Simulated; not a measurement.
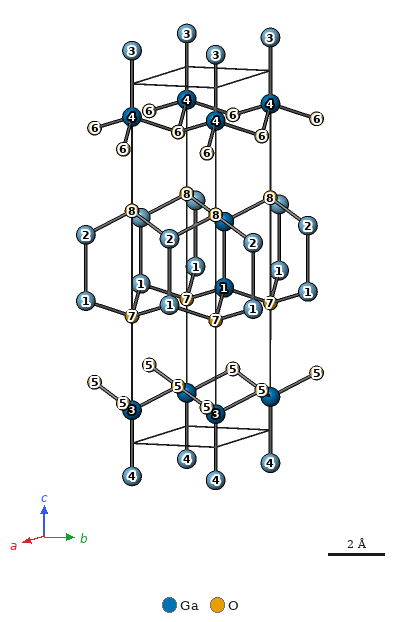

Figure 1. The structure as given in the input (ball-and-stick view of the cell of the calculation, seen at an oblique angle; neighbours outside the cell are drawn fainter; atoms are numbered from 1 in the order of the input). Near neighbours in the crystal (not all of them lie inside the picture): Ga has 1 Ga at 2.47 Å and 3 O at 1.91 Å; O has 3 Ga at 1.91 Å.

**Run report: GaO, field-gradient calculation**

System: GaO (P-6m2, 8 atoms in the cell).
Method: DFT PBEsol, scalar-relativistic, plane waves, PAW, no spin polarisation.

It belongs to a series of runs on one base structure; here: field gradients and polarisation. Figures and captions count atoms from 1; the log counts them from 0 in places.

### What the program printed
```
Engine: dft, x86_64-unknown-linux-gnu
Pseudopotentials: kind: paw
Pseudopotential: Ga, paw, valence charge 13, recommended cutoff 420 eV (normal), Ga.paw
Pseudopotential: O, paw, valence charge 6, recommended cutoff 420 eV (normal), O.paw
Functional definition: PBEsol
  exchange = pbesol_x
  correlation = pbesol_c
Crystal: 8 atoms, lattice volume = 108.836 Å³
Basis set: ecut = 420 eV, 2097 PW (Γ), exchange–correlation on 48×48×180 points (8 copies of the dense FFT grid, shifted against one another)
Bands: 46, of which v1, the nominal top of the filled ones, is band 38 counted from 1 (37 counted from 0)
Symmetry: 12 space group operations
Space group: P-6m2 (ITA 187), of the structure as read, at distance tolerance 4.8e-5 Å
k-points: 38 of 288 (time reversal used)
Non-local potential: Ga, projectors of the file, l = 0: 2, l = 1: 2, l = 2: 3, l = 3: 1
Non-local potential: O, projectors of the file, l = 0: 2, l = 1: 2, l = 2: 1
PAW form: soft (Blöchl's): semilocal exchange-correlation on the pseudo side does not see the compensation charge
PAW frozen core: Ga, regenerated for the run's functional, and the local potential with it (the file was generated under x = pbe(κ = 0.804, μ = 0.2195149727645171), c = pbe(β = 0.06672455060314922))
PAW frozen core: O, regenerated for the run's functional, and the local potential with it (the file was generated under x = pbe(κ = 0.804, μ = 0.2195149727645171), c = pbe(β = 0.06672455060314922))
PAW one-centre angular grid: Ga, 590 points (default); XC on 64 Gauss nodes
PAW one-centre angular grid: O, 110 points (default); XC on 64 Gauss nodes
Initial density: read from a saved state, or passed on in memory by an earlier SCF of this step, an earlier step, the calling program or the single point that the run made first
Stability of the state it starts from, as read at its close in the unpolarized treatment: not read negative (Ritz values of 1 − χ₀K, real part plus size of imaginary part, from 1.0 to 1.0, by its mixing steps under the symmetry group of the SCF that read it)
Initial wavefunctions: pseudopotential atomic-orbital guess
Functional: x = pbesol(κ = 0.804, μ = 0.12345679012345678), c = pbesol(β = 0.046)
iter 1 solved again at ethr=5.55e-8 eV; its pass at ethr=3.10e-3 eV (dr2=4.22e-5 eV) is discarded
SCF iter   1: F=—  HF=-17217.867853 eV  |F-HF|=—  |Δ(HF+E_count)|=         —  Δρ=3.70e-7  dr2=1.57e-10  ethr=5.55e-8  ⟨swp⟩=3.6  Hψ=10417  notcnv=0  defer=228
eigensolver tolerance schedule: the retry pair's looser diagonalisation over-reported the residual by 268941.01 of it (diagonalisation noise at an unbounded share of the residual, at the tolerance the schedule requests for it); recorded, not acted on — ethr = c·dr2/N_el stays at c = 1.0e-1
preconditioner: auto → Resta (q_TF=auto, 2.570 Å⁻¹)  ε∞=4.5  [insulator: Δε(μ)=1.271 eV  Ē_g=16.518 eV  n_scr=40 (ndim 8)  ℏωp=31.0 eV  f_vac=0.108  ε∞_Penn≈4.5]
SCF iter   2: F=-17217.867853 eV  HF=-17217.867853 eV  |F-HF|=6.91e-11  |Δ(HF+E_count)|=   3.28e-8  Δρ=2.82e-7  dr2=6.75e-11  ethr=1.00e-12  ⟨swp⟩=11.0  Hψ=7821  notcnv=0
SCF 1 converged in 2 iterations: F = -17217.867853 eV  dr2 = 6.75e-11
  greatest PAW one-centre occupation: 0.996 electrons in one spin orbital (limit 2), on the Ga atom at site 2 (counted from 0), in its partial waves of l = 2
NSCF: frozen V_eff on 41 k-points
NSCF: frozen V_eff on 57 k-points
SCF converged after 2 iterations
Free energy (F): -17217.867853 eV
Harris-Foulkes:  -17217.867853 eV  (|F-HF|=6.91e-11)
Internal energy: -17217.867853 eV  (E = F + TS)
E sigma→0 (E₀):  -17217.867853 eV
Fermi energy:    6.766974 eV
--- Per-component energies (eV) ---
  E_band       = -269.681981
  E_kinetic    = 1160.808446
  E_local      = -9717.684963  (includes V_loc(G=0)·N_el)
  E_nonlocal   = 1911.299087
  E_hartree    = 4394.974104
  E_xc         = -561.964137
  E_vxc        = -602.304989  (∫ρ·V_xc dr)
  E_paw        = -8421.504677  (= ΣΔE_a)
  E_vpaw       = -1811.756387  (= ΣTr[D̂ρ^β])
  E_aug_tail   = 0.009339  (compensation charges beyond the density's cutoff)
  E_ewald      = -5987.398114
  E_core_change = 3.593063  (= ΣΔE_core)
  E_smearing   = -0.000000  (= −TS)
  E_closure    = 0.000000  (closes the sum)
  Σ components = -17217.867853   (vs F -17217.867853, Δ=0.00e0)
--- Forces (eV/Å), atoms counted from 1 ---
  atom   1  Ga     0.00000000    -0.00000000    -0.00028561
  atom   2  Ga     0.00000000    -0.00000000     0.00028561
  atom   3  Ga     0.00000000    -0.00000000     0.00021820
  atom   4  Ga     0.00000000    -0.00000000    -0.00021820
  atom   5  O      0.00000000    -0.00000000    -0.00027251
  atom   6  O      0.00000000    -0.00000000     0.00027251
  atom   7  O      0.00000000    -0.00000000     0.00039764
  atom   8  O      0.00000000    -0.00000000    -0.00039764
  max |Σ_I F_I| component: 4.81e-16 eV/Å
--- Stress (GPa, compression-positive) ---
       -0.001343      -0.000000      -0.000000
       -0.000000      -0.001343      -0.000000
       -0.000000      -0.000000       0.006853
  P = ⅓ Tr σ = 0.0014 GPa (0.014 kbar)
--- PAW observables at the nuclei: V_zz in 10²¹ V/m², potentials from the cell's mean, atoms counted from 1 ---
  atom   1  Ga V_zz =    -5.331653   η = 0.0000   by run symmetry: allowed
            electrostatic potential = -4131.005078 V   contact ρ = none
  atom   2  Ga V_zz =    -5.331653   η = 0.0000   by run symmetry: allowed
            electrostatic potential = -4131.005078 V   contact ρ = none
  atom   3  Ga V_zz =    -5.322461   η = 0.0000   by run symmetry: allowed
            electrostatic potential = -4131.088865 V   contact ρ = none
  atom   4  Ga V_zz =    -5.322461   η = 0.0000   by run symmetry: allowed
            electrostatic potential = -4131.088865 V   contact ρ = none
  atom   5  O  V_zz =    -6.789107   η = 0.0000   by run symmetry: allowed
            electrostatic potential = -622.298538 V   contact ρ = none
  atom   6  O  V_zz =    -6.789107   η = 0.0000   by run symmetry: allowed
            electrostatic potential = -622.298538 V   contact ρ = none
  atom   7  O  V_zz =    -6.712307   η = 0.0000   by run symmetry: allowed
            electrostatic potential = -622.215003 V   contact ρ = none
  atom   8  O  V_zz =    -6.712307   η = 0.0000   by run symmetry: allowed
            electrostatic potential = -622.215003 V   contact ρ = none
--- Band table (eV; the first three rows and the last of 38) ---
  k-point 0: bands = ["-12.1811", "-12.1061", "-12.0419", "-11.9644", "-7.0363", "-7.0363", "-6.9952", "-6.9952", "-6.9551", "-6.9551", "-6.9141", "-6.9141", "-6.9050", "-6.8155", "-6.7369", "-6.7369", "-6.6539", "-6.6539", "-6.5933", "-6.5933", "-6.5103", "-6.5103", "-6.5088", "-6.4146", "-0.2012", "0.0358", "2.8838", "3.6071", "4.6218", "4.6218", "4.6612", "4.6612", "4.7083", "4.7083", "4.7484", "4.7484", "5.5183", "6.6661", "8.0380", "8.9989", "11.2423", "11.6676", "15.5711", "16.5242", "17.3105", "17.3105"]
  k-point 1: bands = ["-12.1692", "-12.1332", "-12.0136", "-11.9774", "-7.0363", "-7.0363", "-6.9953", "-6.9953", "-6.9551", "-6.9551", "-6.9141", "-6.9141", "-6.9032", "-6.8187", "-6.7369", "-6.7369", "-6.6539", "-6.6539", "-6.5933", "-6.5933", "-6.5103", "-6.5103", "-6.5033", "-6.4187", "-0.1319", "-0.0458", "3.1673", "3.2525", "4.6234", "4.6234", "4.6562", "4.6562", "4.7132", "4.7132", "4.7461", "4.7461", "6.0204", "6.1017", "8.5359", "8.6113", "11.4308", "11.5090", "15.9002", "15.9667", "17.3171", "17.3171"]
  k-point 2: bands = ["-12.1368", "-12.0651", "-12.0001", "-11.9262", "-7.0335", "-7.0207", "-6.9812", "-6.9790", "-6.9520", "-6.9394", "-6.9000", "-6.8978", "-6.8871", "-6.7983", "-6.7441", "-6.7375", "-6.6611", "-6.6546", "-6.6087", "-6.5949", "-6.5260", "-6.5119", "-6.4800", "-6.3884", "-0.0969", "0.1248", "2.9297", "3.4917", "4.1841", "4.2594", "4.3322", "4.4659", "4.5364", "4.5828", "4.6277", "4.6743", "5.7878", "6.7103", "8.4983", "9.3307", "11.5115", "11.9915", "15.5653", "16.3330", "16.4185", "16.5837"]
  k-point 37: bands = ["-11.4521", "-11.4302", "-11.3765", "-11.3544", "-6.9596", "-6.8816", "-6.8769", "-6.8278", "-6.7974", "-6.7938", "-6.7471", "-6.7451", "-6.7114", "-6.7071", "-6.6652", "-6.6610", "-6.6251", "-6.5784", "-6.4864", "-6.4025", "-6.0352", "-5.9519", "-5.9396", "-5.8562", "0.1296", "0.2018", "0.6857", "0.7598", "1.4464", "1.5296", "1.8420", "1.9212", "4.0079", "4.0969", "4.4502", "4.5505", "6.6480", "6.7494", "10.3439", "10.4212", "12.3276", "12.4270", "13.5656", "13.6534", "14.6029", "14.6799"]
--- Formal polarisation (Berry phase): one branch of a lattice of values; only differences between neighbouring runs are physical ---
  axis  mesh            electronic          ionic      p = total  spread (rad)  least overlap  resolved gap  δp at fixed H ≤   (phases in cycles; p mod 1; gap in eV; gap and δp judge the states as solved, not the mesh's step, its correction or the SCF's stop)
  b1    12×12×2        -0.00000000    16.66666667    16.66666667      0.184942         0.9481        1.3719           8.9e-6
  b2    12×12×2        -0.00000000    21.33333333    21.33333333      0.184942         0.9481        1.3719           8.9e-6
  b3    12×12×2        -1.00000000    38.00000000    37.00000000      0.000000         0.8796        1.3719           2.3e-6
  quantum along a1:   0.02811106 e/Å² =    45.038876 µC/cm²
  quantum along a2:   0.02811106 e/Å² =    45.038876 µC/cm²
  quantum along a3:   0.12335886 e/Å² =   197.642687 µC/cm²
  P = (  0.16866633,   0.51935761,   4.56427792) e/Å² = (  270.233258,   832.102635,  7312.779429) µC/cm²  (mod the quanta)
```

This output came from the following input.

### Input file
```yaml
crystal:
  lattice:
    - [3.0594932962, 0.0, 0.0]
    - [-1.5297466481, 2.6495989172, 0.0]
    - [0.0, 0.0, 13.4258784077]
  atoms:
    - { symbol: Ga, position: [0.3333333333, 0.6666666667, 0.407873878] }
    - { symbol: Ga, position: [0.3333333333, 0.6666666667, 0.592126122] }
    - { symbol: Ga, position: [0.0, 0.0, 0.0921278298] }
    - { symbol: Ga, position: [0.0, 0.0, 0.9078721702] }
    - { symbol: O, position: [0.6666666667, 0.3333333333, 0.1464729961] }
    - { symbol: O, position: [0.6666666667, 0.3333333333, 0.8535270039] }
    - { symbol: O, position: [0.0, 0.0, 0.3534285348] }
    - { symbol: O, position: [0.0, 0.0, 0.6465714652] }
basis:
  ecutwfc: 420
kpoints:
  mp_grid: { grid: [12, 12, 2] }
hamiltonian:
  xc: pbesol
scf:
  occupations: { method: fixed }
output:
  forces: true
  stress: true
  eigenvalues: true
  efg: {}
  polarization: {}
checkpoint:
  read: start.run
  write: ck
  compress: false
  write_wavefunctions: false
  write_every: 100000
```

Launched with:
```bash
dft run input.yaml --threads 2 --pin off --max-ram 7168MiB --backend cpu --events-out ev --progress --plain --runs-dir out
```

### Results in brief

- outcome: converged
- space group (tolerance 0.01 Å): P-6m2 (187)
- electrons treated: 76
- free energy: −17217.8679 eV
- Fermi energy: 6.767 eV
- gap on the k-point mesh: 1.27 eV
- pressure: 0.00 GPa
- field gradient V_zz (10²¹ V/m²): Ga −5.33, Ga −5.33, Ga −5.32, Ga −5.32, O −6.79, O −6.79, O −6.71, O −6.71
- largest force (length of the vector): under 0.001 eV/Å
- hardware: 2 threads of Intel Xeon (Granite Rapids), 192 GiB of memory available, shared host
- wall time: 16 s (CPU time 30 s)
- peak memory: 0.81 GiB
